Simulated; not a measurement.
GaH$_{5}$O

Input file:

```
crystal:
  periodic: [false, false, false]
  atoms:
    - { symbol: Ga, position_ang: [0.058054, 0.442079, -0.498609] }
    - { symbol: O, position_ang: [-0.022881, 0.070157, 2.45303] }
    - { symbol: H, position_ang: [-0.952104, -0.05258, 2.687523] }
    - { symbol: H, position_ang: [1.424917, -0.13201, -1.016021] }
    - { symbol: H, position_ang: [-1.321695, -0.201442, -0.878284] }
    - { symbol: H, position_ang: [0.054429, 1.75833, 0.365654] }
    - { symbol: H, position_ang: [-0.001619, 0.978067, 2.061608] }
basis:
  gaussian: { orbitals: def2-SVP }
hamiltonian:
  xc: b3lyp
relax:
  f_tol: 0.03
  max_steps: 50
output:
  orbitals: {}
```

Run with:

```sh
dft run input.yaml --threads 1 --pin off --max-ram 2048MiB --backend cpu --events-out ev --progress --plain --runs-dir out
```

The fields are those of the run's last geometry, not of the input's.

These are results of RKS B3LYP/def2-SVP, not measurements.

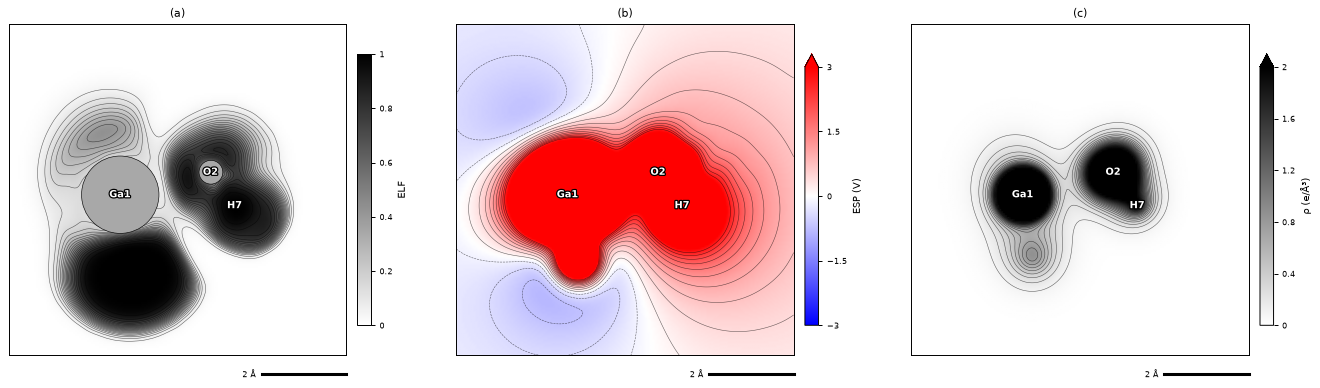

Figure 1. (a) electron localisation function; (b) electrostatic potential; (c) total electron density on the plane of atoms Ga1, O2 and H7. Grey discs cover the atomic cores in the ELF map.

### What does the map show?

Atoms in the plane: Ga, O and H. Ga–O (2.21 Å): ρ is about 0.32 e/Å³ halfway; the ELF is about 0.15 at the midpoint. O–H (0.97 Å): ρ at the midpoint is about 3.7 e/Å³; the ELF climbs to about 1 towards the hydrogen, as it does in any bond to H: an ordinary covalent bond to hydrogen. In this plane, outside the dense part of the molecule, the potential is most negative (−0.8 V) near H6, which lies off the plane.

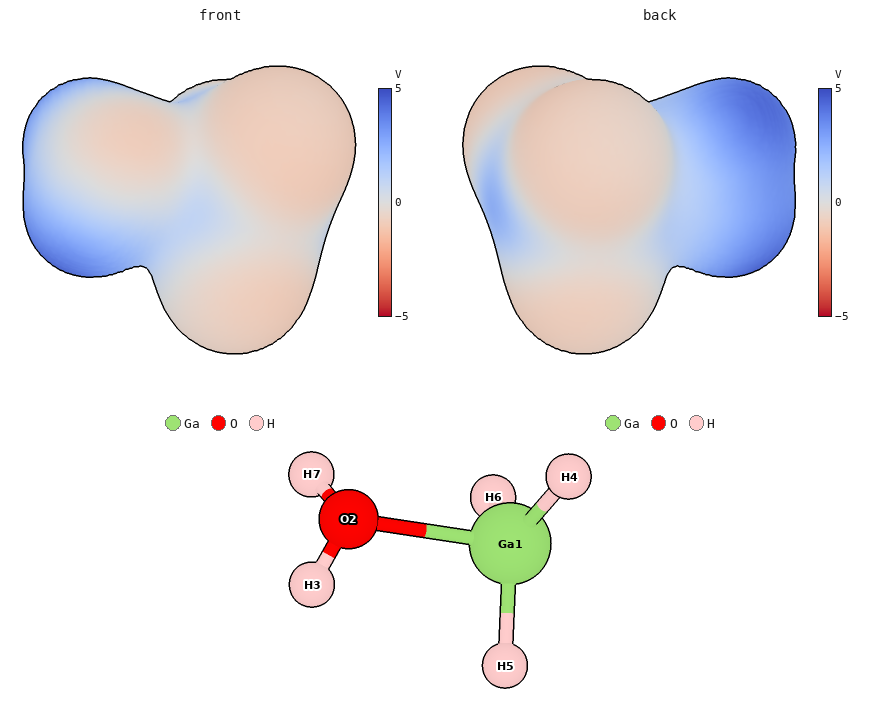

Figure 2. The molecular electrostatic potential painted on the density surface at 0.004 e/bohr³, seen from the front and from behind; red is negative and blue positive. The bare structure is drawn below in the same view.

### Which sites attract a positive test charge, and which a negative one?

A positive charge is drawn to the negative regions and a negative charge to the positive ones. The most negative region (about −0.9 V, or −21 kcal/mol for a unit charge) lies over H4, the most positive (about +4.2 V, or +97 kcal/mol for a unit charge) over H3 and H7.

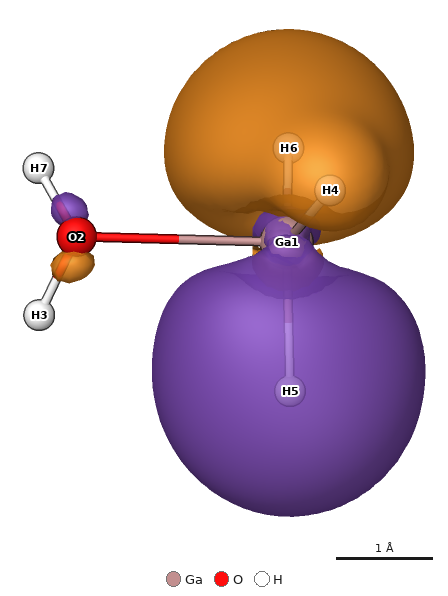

Figure 3. The HOMO−1 at ±0.08 Å⁻³ᐟ² (orange and purple are the two phases), seen across its widest extent.

### Describe this orbital and give its energy.

It lies mainly on Ga1 (about 40 %), H5 (about 35 %) and H6 (about 20 %). Its energy is −7.54 eV.

The B3LYP/def2-SVP relaxation behind this (7 atoms in its input) needed 12 s on one thread of Intel Xeon 6975P-C (Granite Rapids), with a peak memory of 0.15 GiB. The host was shared, so the time is rough. The program was a development build.
